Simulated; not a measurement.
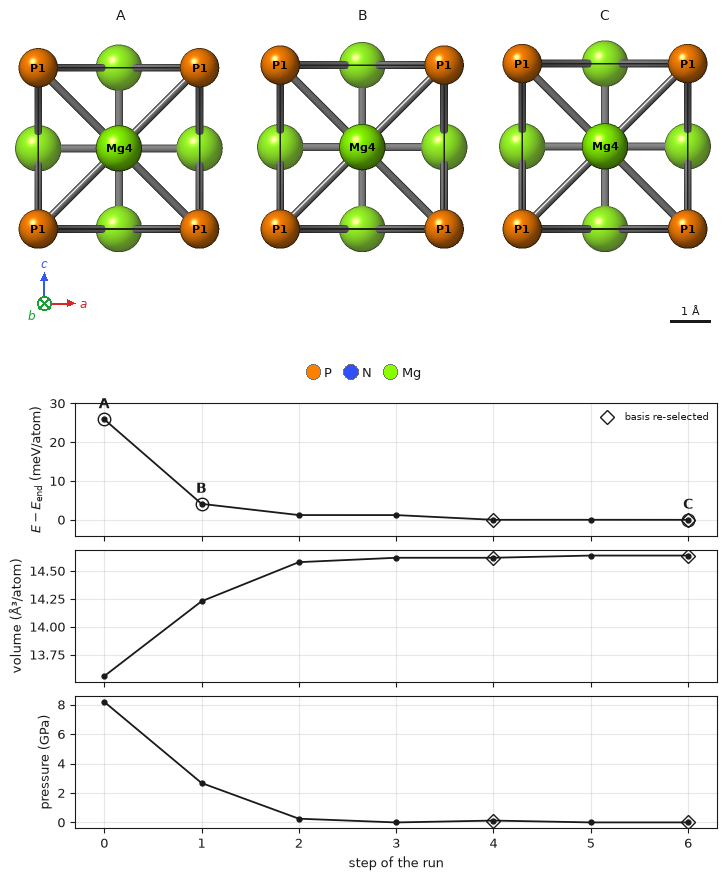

Frames of a relaxation of a crystal of Mg₃PN (built on the antiperovskite type), marked on the history of the run. Style: ball-and-stick. Shown: the cell of the calculation, along the b axis.

Theory: DFT, PBE, plane waves, PAW.

The input:
```yaml
crystal:
  lattice:
    - [4.07749394, 0.0, 0.0]
    - [0.0, 4.07749394, 0.0]
    - [0.0, 0.0, 4.07749394]
  atoms:
    - { symbol: P, position: [0.0, 0.0, 0.0] }
    - { symbol: "N", position: [0.5, 0.5, 0.5] }
    - { symbol: Mg, position: [0.5, 0.5, 0.0] }
    - { symbol: Mg, position: [0.5, 0.0, 0.5] }
    - { symbol: Mg, position: [0.0, 0.5, 0.5] }
kpoints:
  mp_grid: { grid: [6, 6, 6] }
hamiltonian:
  xc: pbe
scf:
  occupations: { method: fermi_dirac, width: 0.02 }
relax:
  f_tol: 0.005
  cell: {}
```

Run as
```bash
dft run input.yaml --threads 2 --pin off --max-ram 18432MiB --backend cpu --events-out ev --progress --plain --runs-dir out
```

> Describe the path.

No atom moves by more than 0.005 Å relative to the cell. The volume changes by +8.0 %, with a = b = c 4.077 → 4.183 Å (+2.6 %). Near-neighbour distances that change, for instance: P1–Mg3 2.883 → 2.958 Å, N2–Mg3 2.039 → 2.091 Å. The space group stays Pm-3m (No. 221). After 4 accepted moves (6 points after the start) the energy has fallen by 25.9 meV per atom. All forces vanish by symmetry, so only the cell relaxes. Pressure: 8.19 GPa at the start and 0.00 GPa at the end. The SCF was repeated twice at an unchanged geometry on a basis and grid sized afresh for the cell, which shifted the energy by 1.2 meV per atom at most. Energy changes below include the shifts from bases selected anew. From step 0 to 1: volume +4.9 %, energy −21.8 meV per atom. From step 1 to 6: volume +2.9 %, energy −4.1 meV per atom.

Timing: the PBE relaxation behind this (5 atoms in its input) took 5.2 s of wall time on 2 threads of AMD EPYC 7R13 (Zen 3), with a peak memory of 0.49 GiB. The host was shared, so the time is rough. The program was a development build.
